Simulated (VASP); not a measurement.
# VBiO4: structure and properties in VASP, part 2 of 4

Wanted: the relaxed cell of VBiO4 and its properties. The start is a computed cell from the Materials Project.

VASP 6.6.1, plane waves and PAW; the level of theory is named at each step.

So far, gap on the k-mesh (eV): step 2 (full relaxation (r2SCAN)) 2.53. The relaxed cell has a = 5.129, c = 11.619 Å (conventional setting).

## Step 3: Density, ELF and potential (r2SCAN)

Level of this step: r2SCAN, spin-polarised from a ferromagnetic start; plane waves and PAW (V_sv, Bi_d, O) (VASP).

A single point on the relaxed cell gives a clean self-consistent state, with density, ELF and potential written out.

Contents of INCAR:

```
SYSTEM = VBiO4
PREC = Accurate
ENCUT = 520
EDIFF = 1E-06
NELM = 100
ISMEAR = 0
SIGMA = 0.05
LREAL = .FALSE.
ALGO = Normal
METAGGA = R2SCAN
LASPH = .TRUE.
NBANDS = 73
ISPIN = 2
MAGMOM = 2 2 0 0 0 0 0 0 0 0 0 0
LMAXMIX = 4
LORBIT = 11
LWAVE = .FALSE.
LCHARG = .TRUE.
ISIF = 2
LELF = .TRUE.
LVHAR = .TRUE.
```

Contents of POSCAR:

```
VBiO4
1.0
   -5.1288868774      0.0000011281      0.0000000000
    0.0000011281      5.1288868774      0.0000000000
    2.5644428747     -2.5644440027     -5.8096790439
V Bi O
2 2 8
Direct
    0.5000000000      0.5000000000      0.0000000000
    0.2500000000      0.7500000000      0.5000000000
    0.0000000000      0.0000000000      0.0000000000
    0.7500000000      0.2500000000      0.5000000000
    0.4392454575      0.3300775793      0.1580624155
    0.0800775793      0.9688169581      0.6580624155
    0.5779848363      0.6892454575      0.6580624155
    0.7188169581      0.8279848363      0.1580624155
    0.0311830419      0.4220151637      0.3419375845
    0.1720151637      0.5607545425      0.8419375845
    0.3107545425      0.9199224207      0.3419375845
    0.6699224207      0.2811830419      0.8419375845
```

Contents of KPOINTS:

```
Automatic mesh
0
Gamma
4 4 4
0 0 0
```

PAW data sets: V_sv, Bi_d and O (PBE family, release 64).

Started as:

```sh
> mpirun -np 8 vasp_std
```

What it wrote:

```text
[banner, memory and clock lines left out]
running    8 mpi-ranks, on    1 nodes
 distrk:  each k-point on    8 cores,    1 groups
 distr:  one band on    1 cores,    8 groups

 POSCAR found type information on POSCAR V BiO
 POSCAR found :  3 types and      12 ions
 [... a notice as in an earlier step ...]

 [... a notice as in an earlier step ...]

 LDA part: xc-table for (None), standard interpolation
|                                                                             |
|           W    W    AA    RRRRR   N    N  II  N    N   GGGG   !!!           |
|           W    W   A  A   R    R  NN   N  II  NN   N  G    G  !!!           |
|           W    W  A    A  R    R  N N  N  II  N N  N  G       !!!           |
|           W WW W  AAAAAA  RRRRR   N  N N  II  N  N N  G  GGG   !            |
|           WW  WW  A    A  R   R   N   NN  II  N   NN  G    G                |
|           W    W  A    A  R    R  N    N  II  N    N   GGGG   !!!           |
|                                                                             |
|     The number of bands has been changed from the values supplied in        |
|     The orbitals not found in the WAVECAR file will be initialized with     |
|     random numbers, which is usually adequate. For correlated               |
|     calculations, however, you should redo the groundstate calculation.     |
|     I found NBANDS = 73. Now, NBANDS = 80.                                  |
|                                                                             |

 POSCAR, INCAR and KPOINTS ok, starting setup
 FFT: planning ... GRIDC
 FFT: planning ... GRID_SOFT
 FFT: planning ... GRID
 WAVECAR not read
 entering main loop
       N       E                     dE             d eps       ncg     rms          rms(c)
DAV:   1     0.139979005024E+04    0.13998E+04   -0.52873E+04  4488   0.157E+03
DAV:   2    -0.308927609221E+02   -0.14307E+04   -0.13103E+04  4680   0.497E+02
DAV:   3    -0.261314470838E+03   -0.23042E+03   -0.21973E+03  4896   0.201E+02
DAV:   4    -0.273968146749E+03   -0.12654E+02   -0.12544E+02  5128   0.503E+01
DAV:   5    -0.274351961107E+03   -0.38381E+00   -0.38357E+00  5888   0.936E+00    0.759E+01
DAV:   6    -0.225610443337E+03    0.48742E+02   -0.64061E+01  5312   0.851E+01    0.331E+01
DAV:   7    -0.224323265103E+03    0.12872E+01   -0.65199E+01  4888   0.696E+01    0.334E+01
DAV:   8    -0.219324217683E+03    0.49990E+01   -0.51100E+00  4864   0.148E+01    0.135E+01
DAV:   9    -0.218516304266E+03    0.80791E+00   -0.12012E+00  5208   0.764E+00    0.478E+00
DAV:  10    -0.218529466291E+03   -0.13162E-01   -0.24303E-01  5208   0.306E+00    0.194E+00
DAV:  11    -0.218534623071E+03   -0.51568E-02   -0.12630E-01  5008   0.192E+00    0.130E+00
DAV:  12    -0.218522110401E+03    0.12513E-01   -0.27610E-02  5248   0.129E+00    0.429E-01
DAV:  13    -0.218522803596E+03   -0.69320E-03   -0.33146E-03  5504   0.268E-01    0.147E-01
DAV:  14    -0.218522985033E+03   -0.18144E-03   -0.78803E-04  5464   0.201E-01    0.211E-01
DAV:  15    -0.218522833287E+03    0.15175E-03   -0.20892E-04  5064   0.120E-01    0.514E-02
DAV:  16    -0.218522821137E+03    0.12150E-04   -0.44802E-05  5008   0.392E-02    0.792E-03
DAV:  17    -0.218522821632E+03   -0.49515E-06   -0.64269E-06  4640   0.148E-02
   1 F= -.21852282E+03 E0= -.21852282E+03  d E =-.207877E-20  mag=    -0.0000
```

Run time: 88 s. Hardware: 8 MPI ranks of Intel Xeon 6975P-C (Granite Rapids), shared host; peak memory 1.6 GiB.

OUTCAR, selected parts (step 3):

```text
  LATTYP: Found a body centered tetragonal cell.
 ALAT       =     5.1288868774
 C/A-ratio  =     2.2654736526

 Found     14 irreducible k-points:

   k-points           NKPTS =     14   k-points in BZ     NKDIM =     14   number of bands    NBANDS=     80

   ENCUT  =  520.0 eV  38.22 Ry    6.18 a.u.   9.54  9.54 12.73*2*pi/ulx,y,z

   NELECT =     104.0000    total number of electrons

 E-fermi :   4.7254

 spin component 1
 k-point     1 :       0.0000    0.0000    0.0000
  band No.  band energies     occupation
    ...
     48       2.8161      1.00000
     49       3.4993      1.00000
     50       3.7241      1.00000
     51       3.7241      1.00000
     52       3.9582      1.00000
     53       7.1685      0.00000
     54       7.6249      0.00000
     55       7.8669      0.00000
     56       8.1264      0.00000
     57       8.8740      0.00000
    ...

 k-point     2 :       0.2500    0.0000   -0.0000
  band No.  band energies     occupation
    ...
     48       3.1422      1.00000
     49       3.5773      1.00000
     50       3.6126      1.00000
     51       3.6824      1.00000
     52       4.0425      1.00000
     53       7.1993      0.00000
     54       7.5254      0.00000
     55       7.6687      0.00000
     56       7.8074      0.00000
     57       8.5617      0.00000
    ...

 k-point     3 :       0.5000    0.0000   -0.0000
  band No.  band energies     occupation
    ...
     48       3.2276      1.00000
     49       3.3103      1.00000
     50       3.4383      1.00000
     51       3.9193      1.00000
     52       4.3410      1.00000
     53       6.9326      0.00000
     54       7.3738      0.00000
     55       7.7769      0.00000
     56       7.7843      0.00000
     57       8.5093      0.00000
    ...

 k-point     4 :       0.2500    0.2500   -0.0000
  band No.  band energies     occupation
    ...
     48       3.2456      1.00000
     49       3.4000      1.00000
     50       3.6064      1.00000
     51       3.7686      1.00000
     52       4.1932      1.00000
     53       7.2323      0.00000
     54       7.4513      0.00000
     55       7.7073      0.00000
     56       7.9491      0.00000
     57       8.3615      0.00000
    ...

  Total        0.0314723      0.0314723     -0.0293094      0.0000087      0.0000000      0.0000000
  in kB        0.3299445      0.3299445     -0.3072697      0.0000911      0.0000000      0.0000000
  external PRESSURE =       0.1175398 kB  Pullay stress =       0.0000000 kB

  energy-cutoff  :      520.00
  volume of cell :      152.83
      direct lattice vectors                 reciprocal lattice vectors
    -5.128886877  0.000001128  0.000000000    -0.194974080  0.000000043 -0.086063274
     0.000001128  5.128886877  0.000000000     0.000000043  0.194974080 -0.086063274
     2.564442875 -2.564444003 -5.809679044     0.000000000  0.000000000 -0.172126548

 POSITION                                       TOTAL-FORCE (eV/Angst)
 -----------------------------------------------------------------------------------
     -2.56444      2.56444      0.00000         0.000000     -0.000000     -0.000000
      0.00000      2.56444     -2.90484         0.000000     -0.000000     -0.000000
      0.00000      0.00000      0.00000         0.000000     -0.000000     -0.000000
     -2.56444      0.00000     -2.90484         0.000000     -0.000000     -0.000000
     -1.84750      1.28759     -0.91829        -0.000444     -0.007054      0.001121
      1.27686      3.28139     -3.82313         0.007054     -0.000444      0.001121
     -1.27685      1.84750     -3.82313        -0.007054      0.000444      0.001121
     -3.28139      3.84130     -0.91829         0.000444      0.007054      0.001121
      0.71695      1.28759     -1.98655        -0.000444     -0.007054     -0.001121
      1.27686      0.71695     -4.89139         0.007054     -0.000444     -0.001121
     -0.71694      3.84130     -1.98655         0.000444      0.007054     -0.001121
     -1.27686     -0.71695     -4.89139        -0.007054      0.000444     -0.001121
 -----------------------------------------------------------------------------------
    total drift:                               -0.000000      0.000000      0.000000

  FREE ENERGIE OF THE ION-ELECTRON SYSTEM (eV)
  ---------------------------------------------------
  free  energy   TOTEN  =      -218.5228216320 eV

  energy  without entropy=     -218.5228216320  energy(sigma->0) =     -218.52282163

 total charge
# of ion       s       p       d       tot
------------------------------------------
    1        2.390   6.420   3.164  11.974
    2        2.390   6.420   3.164  11.974
    3        1.668   0.662  10.010  12.340
    4        1.668   0.662  10.010  12.340
    5        1.587   3.458   0.000   5.045
    6        1.587   3.458   0.000   5.045
    7        1.587   3.458   0.000   5.045
    8        1.587   3.458   0.000   5.045
    9        1.587   3.458   0.000   5.045
   10        1.587   3.458   0.000   5.045
   11        1.587   3.458   0.000   5.045
   12        1.587   3.458   0.000   5.045
--------------------------------------------------
tot         20.817  41.826  26.348  88.991

 magnetization (x)
# of ion       s       p       d       tot
------------------------------------------
    1       -0.000  -0.000  -0.000  -0.000
    2       -0.000  -0.000  -0.000  -0.000
    3        0.000   0.000   0.000   0.000
    4        0.000   0.000   0.000   0.000
    5        0.000   0.000   0.000   0.000
    6        0.000   0.000   0.000   0.000
    7        0.000   0.000   0.000   0.000
    8        0.000   0.000   0.000   0.000
    9        0.000   0.000   0.000   0.000
   10        0.000   0.000   0.000   0.000
   11        0.000   0.000   0.000   0.000
   12        0.000   0.000   0.000   0.000
--------------------------------------------------
tot          0.000   0.000  -0.000   0.000

[... 3 parts as in an earlier step ...]

[... 10 further parts left out ...]
```

With spin, VASP writes an ELF for each channel.

This step gave:

```
SCF cycles                     : 17
bands                          : 80
free energy (TOTEN)            : -218.5228 eV
Fermi energy                   : 4.725 eV
pressure                       : 0.01175 GPa
least direct gap on the k-mesh : 2.541 eV
```

Valence electrons inside each PAW sphere by angular momentum. Sphere charges, by row:

```tsv
atom	s (e)	p (e)	d (e)	tot (e)
V1	2.39	6.42	3.164	11.97
V2	2.39	6.42	3.164	11.97
Bi3	1.668	0.662	10.01	12.34
Bi4	1.668	0.662	10.01	12.34
O5	1.587	3.458	0	5.045
O6	1.587	3.458	0	5.045
O7	1.587	3.458	0	5.045
O8	1.587	3.458	0	5.045
O9	1.587	3.458	0	5.045
O10	1.587	3.458	0	5.045
O11	1.587	3.458	0	5.045
O12	1.587	3.458	0	5.045
```

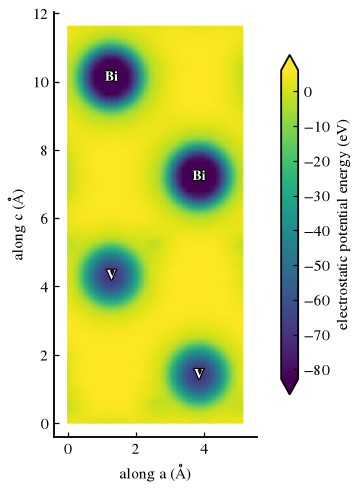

Electrostatic potential energy in the ac plane of the conventional cell at fractional y = 0.000, with atoms of V and Bi within 0.2 Å of it. With pseudopotentials it is smooth inside the atoms' cores, unlike the true potential. The map starts off the cell's origin, so that atoms lie inside it.

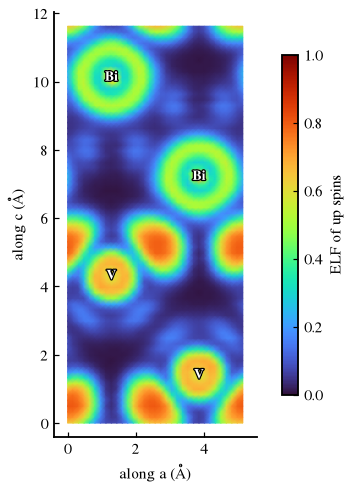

ELF of up spins in the ac plane of the conventional cell at fractional y = 0.000, with atoms of V and Bi within 0.2 Å of it. It is the smooth field of the valence electrons, not physical close to the nuclei. The map starts off the cell's origin, so that atoms lie inside it.

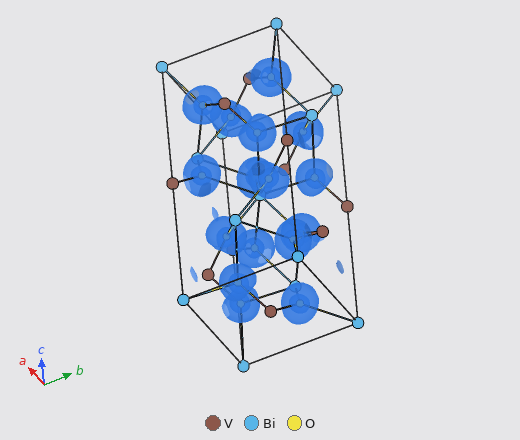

Surface of ELF of up spins = 0.76.

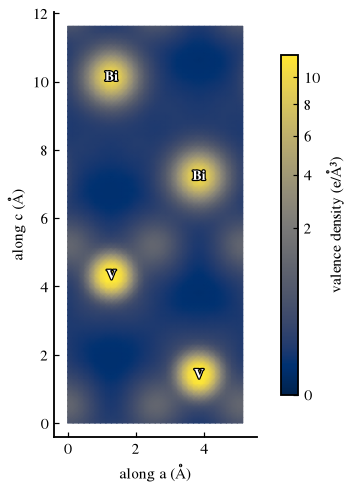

Valence density in the ac plane of the conventional cell at fractional y = 0.000, with atoms of V and Bi within 0.2 Å of it. It is the smooth field of the valence electrons, not physical close to the nuclei. The map starts off the cell's origin, so that atoms lie inside it. The colour scale is stretched toward low values.

In this run the pressure is 0.01 GPa, small enough to go on.

(Continued in part 3 of 4.)

[Lines on the potential files, build, host, timing and source positions are cut from VASP's logs without a mark.]

[Logs are printed without paths, hosts, clocks, repeated set-up lines and the standing remarks that a program may print on its own settings, such as how far it seeks lower states.]

[Hosts, paths, dates, database ids (printed as entryN), source tags and the programs' standing remarks are cut or masked in the printed files.]

[A measured line is paired with the nearest computed mode of its activity, which favours agreement.]

[In band tables of VASP the shares of atoms and orbitals are scaled to a sum of 1 inside the atoms' spheres.]
